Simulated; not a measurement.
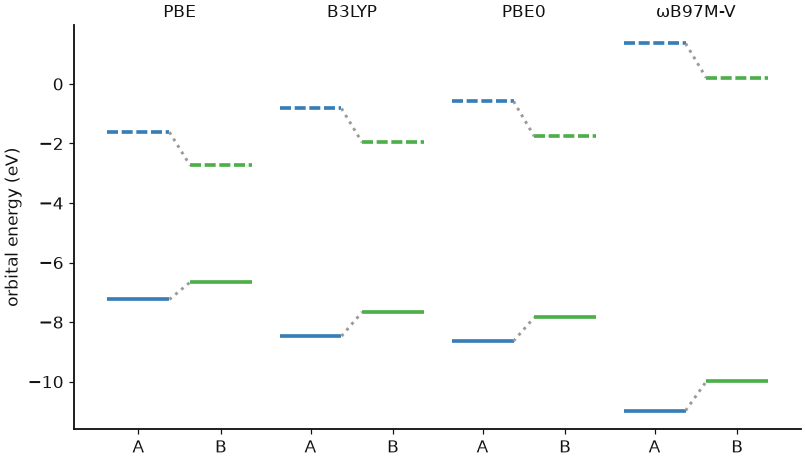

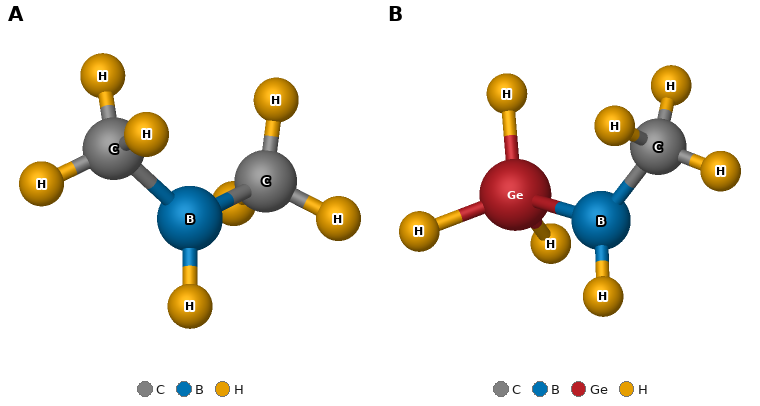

One change: A, C₂H₇B (SMILES CBC), becomes B, CH₇BGe (SMILES C[BH][GeH3]). CH₃ on B is replaced by GeH₃. HOMO (solid) and LUMO (dashed) computed in def2-TZVPP at PBE0-D4/def2-TZVP geometries, both minima by their frequencies, gas phase. Empty levels above zero depend strongly on the basis.

**What does the change do to HOMO and LUMO?**

PBE: the HOMO rises by 0.58 eV, the LUMO falls by 1.12 eV, and the separation goes from 5.62 to 3.93 eV. B3LYP: the HOMO rises by 0.81 eV, the LUMO falls by 1.14 eV, and the separation goes from 7.65 to 5.70 eV. PBE0: the HOMO rises by 0.80 eV, the LUMO falls by 1.17 eV, and the separation goes from 8.05 to 6.08 eV. ωB97M-V: the HOMO rises by 0.98 eV, the LUMO falls by 1.16 eV, and the separation goes from 12.33 to 10.19 eV.

**Do the functionals agree on the effect?**

They agree on the direction for both levels; the HOMO shift lies between 0.58 and 0.98 eV and the LUMO shift between −1.17 and −1.12 eV, while the separations themselves differ by up to 6.7 eV between functionals.
